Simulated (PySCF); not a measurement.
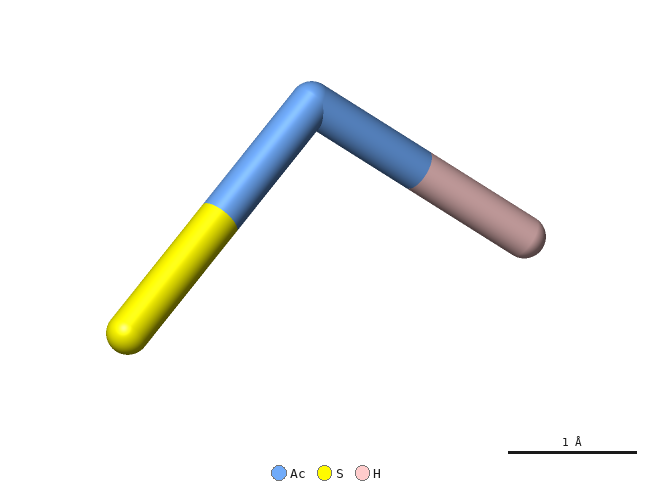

Rendered structure (stick style).

The species is neutral and a spin singlet.

Description:

Formula AcHS. Coordination: 1 Ac bent.

More results for the same structure follow; atom numbers are the same in all pictures, views and colours differ. The computed structure is the end point of a PBE0/RSC97/def2-TZVP with core potentials optimisation.

**Shape**

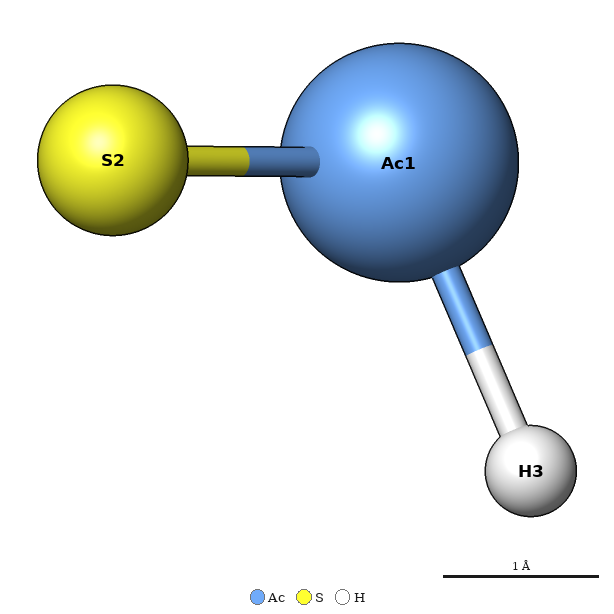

Atoms carry their numbers in the input.

Give the bond lengths.

| bond | length (Å) |
| --- | --- |
| Ac1–S2 | 2.476 |
| Ac1–H3 | 2.182 |

**Vibrations**

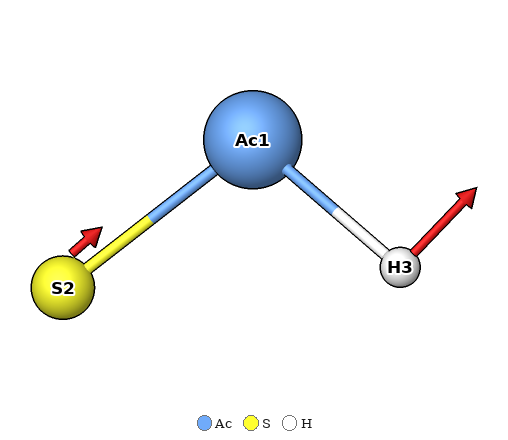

The arrows show one normal mode. Harmonic vibrations computed with RKS-based PBE0, Ac Stuttgart RSC 1997 with ECP60, S def2-TZVP, H def2-TZVP; scalar-relativistic core potentials; density fitting (PySCF 2.14.0) at a stationary point of the same level.

> At what wavenumber does it lie?

430 cm⁻¹, infrared intensity 153 km/mol; it is mode 2 of 3 counted from the lowest.

**Electronic properties**

Properties computed with RKS-based PBE0, Ac Stuttgart RSC 1997 with ECP60, S def2-TZVP, H def2-TZVP; scalar-relativistic core potentials; density fitting (PySCF 2.14.0).

> What is the HOMO energy (Kohn–Sham orbital)?

−5.78 eV.

> Estimate the dipole moment.

9.07 D.

> Estimate the HOMO–LUMO gap.

3.46 eV.

> Estimate the ideal-gas entropy at 298 K (rigid rotor, harmonic).

284.3 J/(mol K).

**Charges**

The questions are on Mulliken charges. Level of theory: RKS-based PBE0, Ac Stuttgart RSC 1997 with ECP60, S def2-TZVP, H def2-TZVP; scalar-relativistic core potentials; density fitting (PySCF 2.14.0).

Give the Mulliken charges atom by atom.

```
atom  value (e)
 Ac1       0.66
  S2      −0.47
  H3      −0.18
```

Mulliken values depend strongly on the basis set and can even reverse the polarity of a bond. The search tried a few shapes and spins; others may lie lower.

Run time: the PySCF run behind this (3 atoms in its input) took 44 s on 4 threads (processor not recorded).
